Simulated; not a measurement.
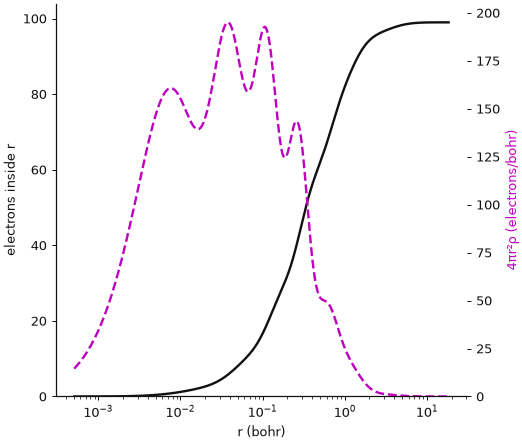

A free Es atom; electrons: [Rn] 5f10 7s2 7p1 (open shells shared over both j by 2j + 1). Method: Dirac Kohn-Sham, LDA (Slater exchange, Perdew-Wang correlation), spin-unpolarised, spherical densities, finite nucleus; computed with the in-house radial solver.

The plot shows the number of electrons inside radius r (solid) and the radial density 4πr²ρ (dashed).

> Read the plot.

The count levels off at 99 electrons. Half of them lie within 0.330 bohr, 90 % within 1.38 bohr and 99 % within 4.46 bohr. The radial density has minima at 0.0162, 0.0664 and 0.186 bohr, where the count stands at 2.1, 10.8 and 30.3; these part the shells that the density resolves.

Cost: the run behind this took 0.23 s of wall time on one thread (processor not recorded).
